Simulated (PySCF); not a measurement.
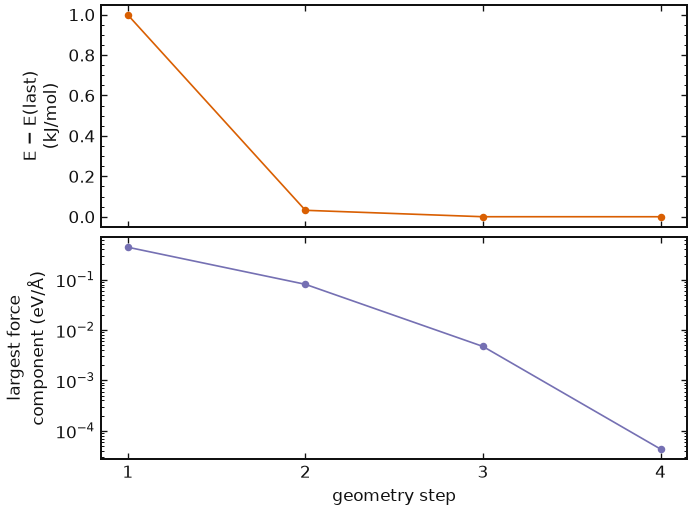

History of a geometry optimisation. The start has point group D∞h, which is kept. A held symmetry can leave a saddle point.

- system: Sn2O molecule
- method: PySCF, RKS-based PBE, O def2-SVP, Sn def2-SVP with ECP28; non-relativistic Hamiltonian with scalar-relativistic core potentials; density fitting

> How did it end, and what did it gain?

The optimisation met its thresholds at geometry 4, counting the start as the first. The energy fell by about 1 kJ/mol from the first step to the last. The largest force component goes from about 0.44 eV/Å at the start to 4 × 10⁻⁵ eV/Å at the end.

Cost: the PySCF run behind this (3 atoms in its input) took 17 s of wall time on 4 threads (processor not recorded).
